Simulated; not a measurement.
# BH5NSb: two geometries relaxed, part 2 of 2

Are the two ends of the inversion of the pyramid at N1 separate minima, and which lies lower? Each is relaxed from a guess. SMILES of the start: N[BH][SbH2].

RKS B3LYP-D4/def2-SVP.

## Step 4: Relaxing end B

The second end starts from a geometry with the move made by hand.

The input, input.yaml:

```yaml
crystal:
  periodic: [false, false, false]
  atoms:
    - { symbol: "N", position_ang: [-0.7171, 0.8891, -1.159] }
    - { symbol: B, position_ang: [0.1303, 0.4703, -0.0354] }
    - { symbol: Sb, position_ang: [0.9167, -1.6057, -0.0451] }
    - { symbol: H, position_ang: [-0.87038, 0.10389, -1.74523] }
    - { symbol: H, position_ang: [-0.14672, 1.57237, -1.78522] }
    - { symbol: H, position_ang: [0.4097, 1.2266, 0.8458] }
    - { symbol: H, position_ang: [2.1218, -1.2057, 1.2484] }
    - { symbol: H, position_ang: [-0.1584, -2.087, 1.2021] }
basis:
  gaussian: { orbitals: def2-SVP }
hamiltonian:
  xc: b3lyp
  dispersion: d4
relax:
  f_tol: 0.015
  max_steps: 40
```

The run is started by

```bash
$ dft run input.yaml --threads 1 --pin off --max-ram 2048MiB --backend cpu --events-out ev --progress --plain --runs-dir out
```

The program printed:

```text
Warning: RAYON_NUM_THREADS=1 ignored (pool sized by the plan → 1); use --threads N
The last accepted step is kept in <dir> (removed where the run ends without a failure and the disk answers)
Engine: dft, x86_64-unknown-linux-gnu
Functional definition: B3LYP
  parameter a0 = 0.2
  parameter ax = 0.72
  parameter ac = 0.81
  exchange = (1 - a0 - ax)*slater_x + ax*b88_x + a0*exact_x
  correlation = (1 - ac)*vwn_rpa_c + ac*lyp_c
965 factors; integrals over basis functions are off by at most 2.9e-4 eV
mean field evaluation 1: about -8780.2241 eV, gradient 4.9e1 eV
mean field evaluation 2: about -8769.2006 eV, gradient 8.1e1 eV
mean field evaluation 4: about -8785.4962 eV, gradient 4.1e0 eV
mean field evaluation 8: about -8785.5824 eV, gradient 3.8e-2 eV
mean field -8785.58238079 eV, -322.8641974123 hartree, gradient 3.7e-5 eV, S^2 0.000000; 0 other end points of the search recorded, 0 dependent functions left out
the calculation of the forces begins
reference -8785.58262649 eV, -322.8642064417 hartree; 20, 20 occupied and 59, 59 virtual orbitals, 965 factors
relax step   1: F+E_penalty+E_count = -8785.81977636 eV  Δ(F+E_penalty+E_count) = +0.000e0 eV  max|allowed force component| = 2.886e0 eV/Å  Δτ_max = 0.0000 Å  (26 SCF iters, accepted)
these checks for a lower state are left out or cut short: starts, cluster_reference, orbital_swaps, neighbouring_geometries, increment
965 factors; integrals over basis functions are off by at most 3.7e-4 eV
mean field evaluation 16: about -8785.6974 eV, gradient 1.3e1 eV
mean field -8785.99525569 eV, -322.8793702852 hartree, gradient 2.5e-5 eV, S^2 0.000000; 0 other end points of the search recorded, 0 dependent functions left out
the calculation of the forces begins
reference -8785.99550332 eV, -322.8793793854 hartree; 20, 20 occupied and 59, 59 virtual orbitals, 965 factors
relax step   2: F+E_penalty+E_count = -8786.22835392 eV  Δ(F+E_penalty+E_count) = -4.086e-1 eV  max|allowed force component| = 2.279e0 eV/Å  Δτ_max = 0.1947 Å  (29 SCF iters, accepted)
these checks for a lower state are left out or cut short: starts, cluster_reference, orbital_swaps, neighbouring_geometries, increment
965 factors; integrals over basis functions are off by at most 3.8e-4 eV
mean field -8786.27861643 eV, -322.8897836002 hartree, gradient 1.7e-5 eV, S^2 0.000000; 0 other end points of the search recorded, 0 dependent functions left out
the calculation of the forces begins
reference -8786.27886505 eV, -322.8897927370 hartree; 20, 20 occupied and 59, 59 virtual orbitals, 965 factors
relax step   3: F+E_penalty+E_count = -8786.51032244 eV  Δ(F+E_penalty+E_count) = -2.820e-1 eV  max|allowed force component| = 1.121e0 eV/Å  Δτ_max = 0.2000 Å  (29 SCF iters, accepted)
these checks for a lower state are left out or cut short: starts, cluster_reference, orbital_swaps, neighbouring_geometries, increment
965 factors; integrals over basis functions are off by at most 4.2e-4 eV
mean field evaluation 32: about -8786.4406 eV, gradient 2.7e-1 eV
mean field -8786.44098403 eV, -322.8957504995 hartree, gradient 8.9e-6 eV, S^2 0.000000; 0 other end points of the search recorded, 0 dependent functions left out
the calculation of the forces begins
reference -8786.44123450 eV, -322.8957597042 hartree; 20, 20 occupied and 59, 59 virtual orbitals, 965 factors
relax step   4: F+E_penalty+E_count = -8786.67196974 eV  Δ(F+E_penalty+E_count) = -1.616e-1 eV  max|allowed force component| = 1.749e0 eV/Å  Δτ_max = 0.1949 Å  (28 SCF iters, accepted)
these checks for a lower state are left out or cut short: starts, cluster_reference, orbital_swaps, neighbouring_geometries, increment
965 factors; integrals over basis functions are off by at most 3.7e-4 eV
mean field -8786.57652826 eV, -322.9007316582 hartree, gradient 1.9e-5 eV, S^2 0.000000; 0 other end points of the search recorded, 0 dependent functions left out
the calculation of the forces begins
reference -8786.57677520 eV, -322.9007407329 hartree; 20, 20 occupied and 59, 59 virtual orbitals, 965 factors
relax step   5: F+E_penalty+E_count = -8786.80987042 eV  Δ(F+E_penalty+E_count) = -1.379e-1 eV  max|allowed force component| = 5.753e-1 eV/Å  Δτ_max = 0.2000 Å  (28 SCF iters, accepted)
these checks for a lower state are left out or cut short: starts, cluster_reference, orbital_swaps, neighbouring_geometries, increment
965 factors; integrals over basis functions are off by at most 3.8e-4 eV
mean field -8786.58027051 eV, -322.9008691834 hartree, gradient 1.7e-5 eV, S^2 0.000000; 0 other end points of the search recorded, 0 dependent functions left out
the calculation of the forces begins
reference -8786.58051910 eV, -322.9008783186 hartree; 20, 20 occupied and 59, 59 virtual orbitals, 965 factors
relax step   6: F+E_penalty+E_count = -8786.81328834 eV  Δ(F+E_penalty+E_count) = -3.418e-3 eV  max|allowed force component| = 1.911e-1 eV/Å  Δτ_max = 0.1643 Å  (27 SCF iters, accepted)
these checks for a lower state are left out or cut short: starts, cluster_reference, orbital_swaps, neighbouring_geometries, increment
965 factors; integrals over basis functions are off by at most 3.6e-4 eV
mean field -8786.59004611 eV, -322.9012284299 hartree, gradient 1.1e-5 eV, S^2 0.000000; 0 other end points of the search recorded, 0 dependent functions left out
the calculation of the forces begins
reference -8786.59029440 eV, -322.9012375543 hartree; 20, 20 occupied and 59, 59 virtual orbitals, 965 factors
relax step   7: F+E_penalty+E_count = -8786.82505618 eV  Δ(F+E_penalty+E_count) = -1.177e-2 eV  max|allowed force component| = 1.622e-1 eV/Å  Δτ_max = 0.1998 Å  (28 SCF iters, accepted)
these checks for a lower state are left out or cut short: starts, cluster_reference, orbital_swaps, neighbouring_geometries, increment
965 factors; integrals over basis functions are off by at most 3.5e-4 eV
mean field evaluation 64: about -8786.6013 eV, gradient 2.7e-5 eV
mean field -8786.60129909 eV, -322.9016419692 hartree, gradient 2.7e-5 eV, S^2 0.000000; 0 other end points of the search recorded, 0 dependent functions left out
the calculation of the forces begins
reference -8786.60154813 eV, -322.9016511212 hartree; 20, 20 occupied and 59, 59 virtual orbitals, 965 factors
relax step   8: F+E_penalty+E_count = -8786.83484305 eV  Δ(F+E_penalty+E_count) = -9.787e-3 eV  max|allowed force component| = 9.155e-2 eV/Å  Δτ_max = 0.1393 Å  (28 SCF iters, accepted)
these checks for a lower state are left out or cut short: starts, cluster_reference, orbital_swaps, neighbouring_geometries, increment
965 factors; integrals over basis functions are off by at most 3.4e-4 eV
mean field -8786.60622500 eV, -322.9018229931 hartree, gradient 8.7e-6 eV, S^2 0.000000; 0 other end points of the search recorded, 0 dependent functions left out
the calculation of the forces begins
reference -8786.60647495 eV, -322.9018321785 hartree; 20, 20 occupied and 59, 59 virtual orbitals, 965 factors
relax step   9: F+E_penalty+E_count = -8786.83971703 eV  Δ(F+E_penalty+E_count) = -4.874e-3 eV  max|allowed force component| = 1.297e-1 eV/Å  Δτ_max = 0.1101 Å  (29 SCF iters, accepted)
these checks for a lower state are left out or cut short: starts, cluster_reference, orbital_swaps, neighbouring_geometries, increment
965 factors; integrals over basis functions are off by at most 3.2e-4 eV
mean field -8786.60767900 eV, -322.9018764265 hartree, gradient 2.4e-5 eV, S^2 0.000000; 0 other end points of the search recorded, 0 dependent functions left out
the calculation of the forces begins
reference -8786.60793006 eV, -322.9018856528 hartree; 20, 20 occupied and 59, 59 virtual orbitals, 965 factors
relax step  10: F+E_penalty+E_count = -8786.84100607 eV  Δ(F+E_penalty+E_count) = -1.289e-3 eV  max|allowed force component| = 3.381e-1 eV/Å  Δτ_max = 0.1958 Å  (27 SCF iters, accepted)
these checks for a lower state are left out or cut short: starts, cluster_reference, orbital_swaps, neighbouring_geometries, increment
965 factors; integrals over basis functions are off by at most 3.2e-4 eV
mean field -8786.61536408 eV, -322.9021588481 hartree, gradient 2.5e-5 eV, S^2 0.000000; 0 other end points of the search recorded, 0 dependent functions left out
the calculation of the forces begins
reference -8786.61561451 eV, -322.9021680512 hartree; 20, 20 occupied and 59, 59 virtual orbitals, 965 factors
relax step  11: F+E_penalty+E_count = -8786.84912088 eV  Δ(F+E_penalty+E_count) = -8.115e-3 eV  max|allowed force component| = 1.681e-1 eV/Å  Δτ_max = 0.0241 Å  (29 SCF iters, accepted)
these checks for a lower state are left out or cut short: starts, cluster_reference, orbital_swaps, neighbouring_geometries, increment
965 factors; integrals over basis functions are off by at most 3.2e-4 eV
mean field -8786.63267020 eV, -322.9027948362 hartree, gradient 2.7e-5 eV, S^2 0.000000; 0 other end points of the search recorded, 0 dependent functions left out
the calculation of the forces begins
reference -8786.63292002 eV, -322.9028040172 hartree; 20, 20 occupied and 59, 59 virtual orbitals, 965 factors
relax step  12: F+E_penalty+E_count = -8786.86706923 eV  Δ(F+E_penalty+E_count) = -1.795e-2 eV  max|allowed force component| = 9.769e-2 eV/Å  Δτ_max = 0.1996 Å  (28 SCF iters, accepted)
these checks for a lower state are left out or cut short: starts, cluster_reference, orbital_swaps, neighbouring_geometries, increment
965 factors; integrals over basis functions are off by at most 3.3e-4 eV
mean field evaluation 96: about -8786.6475 eV, gradient 4.4e-4 eV
mean field -8786.64750293 eV, -322.9033399293 hartree, gradient 2.3e-5 eV, S^2 0.000000; 0 other end points of the search recorded, 0 dependent functions left out
the calculation of the forces begins
reference -8786.64775028 eV, -322.9033490189 hartree; 20, 20 occupied and 59, 59 virtual orbitals, 965 factors
```

## Step 5: The output, continued: end point B relaxed

Output, continued:

```text
relax step  13: F+E_penalty+E_count = -8786.88191180 eV  Δ(F+E_penalty+E_count) = -1.484e-2 eV  max|allowed force component| = 8.068e-2 eV/Å  Δτ_max = 0.2000 Å  (27 SCF iters, accepted)
these checks for a lower state are left out or cut short: starts, cluster_reference, orbital_swaps, neighbouring_geometries, increment
965 factors; integrals over basis functions are off by at most 3.5e-4 eV
mean field -8786.63978844 eV, -322.9030564267 hartree, gradient 1.5e-5 eV, S^2 0.000000; 0 other end points of the search recorded, 0 dependent functions left out
the calculation of the forces begins
reference -8786.64003654 eV, -322.9030655443 hartree; 20, 20 occupied and 59, 59 virtual orbitals, 965 factors
relax step  14: F+E_penalty+E_count = -8786.87411805 eV  Δ(F+E_penalty+E_count) = +7.794e-3 eV  max|allowed force component| = 3.107e-1 eV/Å  Δτ_max = 0.1950 Å  (28 SCF iters, rejected (line search))
these checks for a lower state are left out or cut short: starts, cluster_reference, orbital_swaps, neighbouring_geometries, increment
965 factors; integrals over basis functions are off by at most 3.3e-4 eV
mean field -8786.65269772 eV, -322.9035308342 hartree, gradient 2.7e-5 eV, S^2 0.000000; 0 other end points of the search recorded, 0 dependent functions left out
the calculation of the forces begins
reference -8786.65294452 eV, -322.9035399038 hartree; 20, 20 occupied and 59, 59 virtual orbitals, 965 factors
relax step  15: F+E_penalty+E_count = -8786.88733578 eV  Δ(F+E_penalty+E_count) = -5.424e-3 eV  max|allowed force component| = 5.834e-2 eV/Å  Δτ_max = 0.0974 Å  (28 SCF iters, accepted)
these checks for a lower state are left out or cut short: starts, cluster_reference, orbital_swaps, neighbouring_geometries, increment
965 factors; integrals over basis functions are off by at most 3.4e-4 eV
mean field -8786.65239356 eV, -322.9035196566 hartree, gradient 2.7e-5 eV, S^2 0.000000; 0 other end points of the search recorded, 0 dependent functions left out
the calculation of the forces begins
reference -8786.65264101 eV, -322.9035287500 hartree; 20, 20 occupied and 59, 59 virtual orbitals, 965 factors
relax step  16: F+E_penalty+E_count = -8786.88737496 eV  Δ(F+E_penalty+E_count) = -3.918e-5 eV  max|allowed force component| = 1.459e-1 eV/Å  Δτ_max = 0.0975 Å  (29 SCF iters, accepted)
these checks for a lower state are left out or cut short: starts, cluster_reference, orbital_swaps, neighbouring_geometries, increment
965 factors; integrals over basis functions are off by at most 3.4e-4 eV
mean field -8786.65293016 eV, -322.9035393761 hartree, gradient 2.5e-5 eV, S^2 0.000000; 0 other end points of the search recorded, 0 dependent functions left out
the calculation of the forces begins
reference -8786.65317732 eV, -322.9035484590 hartree; 20, 20 occupied and 59, 59 virtual orbitals, 965 factors
relax step  17: F+E_penalty+E_count = -8786.88868680 eV  Δ(F+E_penalty+E_count) = -1.312e-3 eV  max|allowed force component| = 1.053e-1 eV/Å  Δτ_max = 0.0596 Å  (29 SCF iters, accepted)
these checks for a lower state are left out or cut short: starts, cluster_reference, orbital_swaps, neighbouring_geometries, increment
965 factors; integrals over basis functions are off by at most 3.4e-4 eV
mean field evaluation 128: about -8786.6240 eV, gradient 9.4e-1 eV
mean field -8786.65473107 eV, -322.9036055582 hartree, gradient 2.4e-5 eV, S^2 0.000000; 0 other end points of the search recorded, 0 dependent functions left out
the calculation of the forces begins
reference -8786.65497839 eV, -322.9036146470 hartree; 20, 20 occupied and 59, 59 virtual orbitals, 965 factors
relax step  18: F+E_penalty+E_count = -8786.89016288 eV  Δ(F+E_penalty+E_count) = -1.476e-3 eV  max|allowed force component| = 9.036e-2 eV/Å  Δτ_max = 0.0472 Å  (29 SCF iters, accepted)
these checks for a lower state are left out or cut short: starts, cluster_reference, orbital_swaps, neighbouring_geometries, increment
965 factors; integrals over basis functions are off by at most 3.4e-4 eV
mean field -8786.65554075 eV, -322.9036353136 hartree, gradient 2.4e-5 eV, S^2 0.000000; 0 other end points of the search recorded, 0 dependent functions left out
the calculation of the forces begins
reference -8786.65578831 eV, -322.9036444111 hartree; 20, 20 occupied and 59, 59 virtual orbitals, 965 factors
relax step  19: F+E_penalty+E_count = -8786.89106973 eV  Δ(F+E_penalty+E_count) = -9.069e-4 eV  max|allowed force component| = 3.118e-2 eV/Å  Δτ_max = 0.0219 Å  (29 SCF iters, accepted)
these checks for a lower state are left out or cut short: starts, cluster_reference, orbital_swaps, neighbouring_geometries, increment
965 factors; integrals over basis functions are off by at most 3.4e-4 eV
mean field -8786.65577400 eV, -322.9036438854 hartree, gradient 7.6e-6 eV, S^2 0.000000; 0 other end points of the search recorded, 0 dependent functions left out
the calculation of the forces begins
reference -8786.65602178 eV, -322.9036529909 hartree; 20, 20 occupied and 59, 59 virtual orbitals, 965 factors
relax step  20: F+E_penalty+E_count = -8786.89132192 eV  Δ(F+E_penalty+E_count) = -2.522e-4 eV  max|allowed force component| = 1.485e-2 eV/Å  Δτ_max = 0.0133 Å  (23 SCF iters, accepted)
965 factors; integrals over basis functions are off by at most 3.4e-4 eV
mean field evaluation 160: about -8786.6558 eV, gradient 7.6e-4 eV
mean field -8786.65577400 eV, -322.9036438854 hartree, gradient 7.6e-6 eV, S^2 0.000000; 1 other end points of the search recorded, 0 dependent functions left out
the calculation of the forces begins
reference -8786.65602178 eV, -322.9036529909 hartree; 20, 20 occupied and 59, 59 virtual orbitals, 965 factors
Total energy: -8786.89156969 eV, -322.9123092172 hartree
Atom 0 at    -0.563021     0.716132    -1.007105 Å, force     0.010529    -0.008453     0.001424 eV/Å
Atom 1 at     0.615734     0.535926    -0.297252 Å, force    -0.013080    -0.014372    -0.014177 eV/Å
Atom 2 at     1.378750    -1.530432     0.266005 Å, force    -0.008260    -0.005584     0.013294 eV/Å
Atom 3 at    -1.194284    -0.035882    -1.262753 Å, force     0.012366     0.013364     0.014826 eV/Å
Atom 4 at    -0.886894     1.631219    -1.305189 Å, force    -0.010265     0.004941    -0.007170 eV/Å
Atom 5 at     1.291905     1.500640    -0.030922 Å, force    -0.001562     0.003473     0.005668 eV/Å
Atom 6 at     1.235048    -1.198339     1.951811 Å, force    -0.002786    -0.002496    -0.014851 eV/Å
Atom 7 at    -0.191338    -2.255404     0.211755 Å, force     0.013059     0.009127     0.000985 eV/Å
Dipole moment:    -0.395674     0.273229    -0.316122 e Å
```

Wall time 71 s (1 thread of Intel Xeon at 2.70GHz, shared host); peak memory 0.17 GiB.

Relaxation path:

```
step  energy from step 1 (eV)  largest force component (eV/Å)
   1                   0.0000                          2.8861
   2                  -0.4086                          2.2794
   3                  -0.6905                          1.1206
   4                  -0.8522                          1.7491
   5                  -0.9901                          0.5753
   6                  -0.9935                          0.1911
   7                  -1.0053                          0.1622
   8                  -1.0151                          0.0916
   9                  -1.0199                          0.1297
  10                  -1.0212                          0.3381
  11                  -1.0293                          0.1681
  12                  -1.0473                          0.0977
  13                  -1.0621                          0.0807
 14x                  -1.0543                          0.3107
  15                  -1.0676                          0.0583
  16                  -1.0676                          0.1459
  17                  -1.0689                          0.1053
  18                  -1.0704                          0.0904
  19                  -1.0713                          0.0312
  20                  -1.0715                          0.0149
```

Step 1 is the start. 1 step was tried and not accepted (marked x).

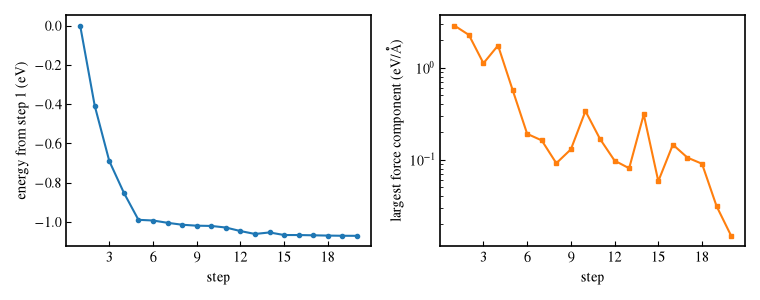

Energy and largest force along the relaxation.

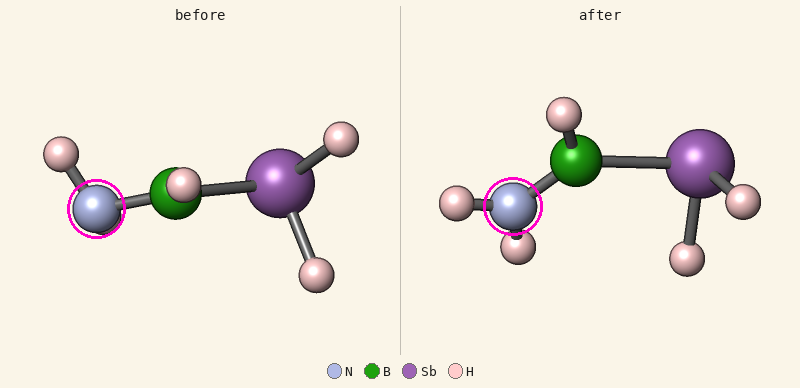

Before and after, at one scale.

After: Bond lengths: N1–B2 1.388 Å, B2–Sb3 2.274 Å, N1–H4 1.015 Å, N1–H5 1.015 Å, B2–H6 1.208 Å, Sb3–H7 1.724 Å, Sb3–H8 1.730 Å. Angles: N1–B2–Sb3 122.0°, N1–B2–H6 119.0°, Sb3–B2–H6 118.9°, B2–N1–H4 124.1°, B2–N1–H5 122.6°, H4–N1–H5 113.3°, B2–Sb3–H7 92.2°, B2–Sb3–H8 93.9°, H7–Sb3–H8 92.0°.

## Step 6: What came out

What follows sums up all 2 parts.

| quantity | value |
| --- | --- |
| end A | 18 moves, 0.940 eV lower |
| end B | 18 moves, 1.072 eV lower |
| largest difference between the ends | 0.02 Å |
| end B relative to end A | +0.000 eV |

Both starts fell into the same minimum (no atom differs by more than 0.02 Å), so from this start no second minimum was found and no band was run; another arrangement could still be one.
